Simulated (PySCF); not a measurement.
# C₃H₇BOSi (SMILES C#CB(C)O[SiH3]): what the fields show

```xyz
13

C    -0.3118    2.7346    0.4947
C    -0.4014    1.5553    0.2722
B    -0.5113    0.0545   -0.0054
C    -1.9548   -0.5897   -0.1969
O     0.5763   -0.6982   -0.0953
Si    2.1429   -1.0623   -0.0989
H    -0.2416    3.7667    0.6882
H    -1.9224   -1.6759   -0.2182
H    -2.3939   -0.2522   -1.1348
H    -2.6379   -0.2813    0.5917
H     2.9865    0.1065    0.1656
H     2.3847   -1.5948   -1.4394
H     2.2801   -2.0627    0.9589
```

Geometry: GFN2-xTB.

Method: PySCF 2.14.0, B3LYP/def2-SVPD, SCF density, gas phase.

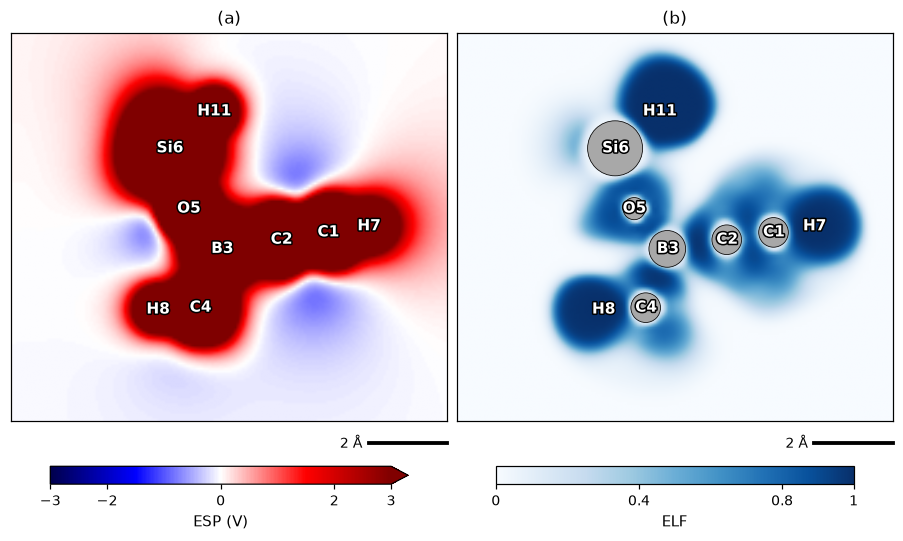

Figure 1. (a) molecular electrostatic potential; (b) ELF on the plane of atoms B3, O5 and Si6. Grey discs cover the atomic cores in the ELF map.

### What do the fields say about this system?

Atoms in the plane: C, B, O, Si and H. C–C (1.20 Å): the ELF peaks at about 0.85 between the atoms (a short, multiple covalent bond). B–O (1.33 Å): the ELF peaks at about 0.90 between the atoms, as expected for a polar covalent bond. C–B (1.53 Å): the ELF peaks at about 1 between the atoms; a covalent bond. Si–O (1.61 Å): the ELF peaks at about 0.85 between the atoms (a polar covalent bond). C–H (1.05 Å): the ELF climbs to about 1 towards the hydrogen, as it does in any bond to H: a covalent bond by its length. The ELF also peaks beside O5, away from the bonds: lone-pair regions. In this plane, outside the dense part of the molecule, the potential is most negative (−0.8 V) near C1.

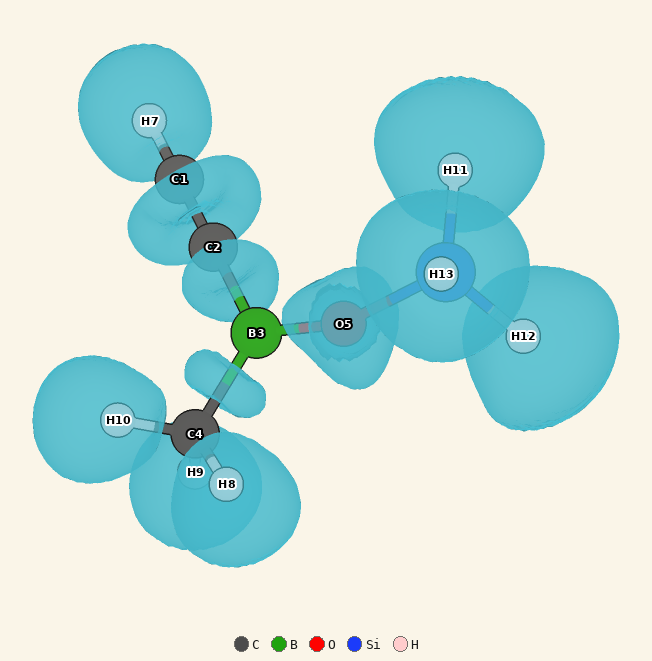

Figure 2. Isosurface of the electron localisation function at 0.8 (cyan), seen at a tilt. Only the valence region is drawn (cores and ρ < 0.01 e/Å³ removed).

### Where are the electrons localised?

At this value the surface marks out two regions between bonded B–C atoms (shared pairs), one region between bonded C–C atoms (shared pairs), seven regions around hydrogen nuclei and one region on O in which the atom's valence shell and bonds are merged.

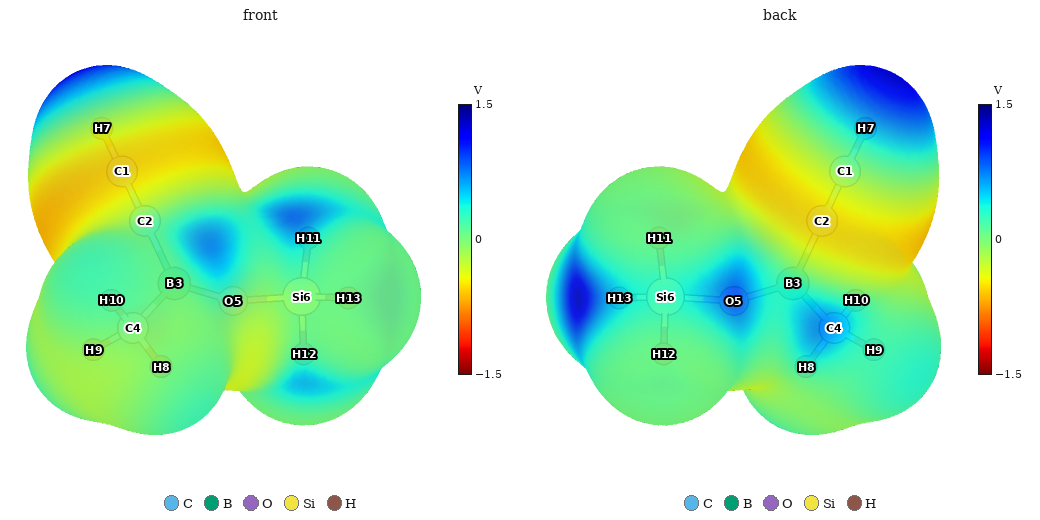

Figure 3. The molecular electrostatic potential painted on the density surface at 0.001 e/bohr³, seen from the front and from behind; red is negative and blue positive.

### Where is the surface potential most negative and most positive?

The most negative region (about −0.6 V) lies over C1 and C2, the most positive (about +1.2 V) over Si6 and H7.

### How polar is the molecule by this calculation?

Its dipole moment is 0.65 D.

Timing: the TDDFT B3LYP/def2-SVPD run behind this (13 atoms in its input) took 31 s of wall time on one thread of Arm Neoverse V1, with a peak memory of 0.72 GiB. The host was shared with other jobs.
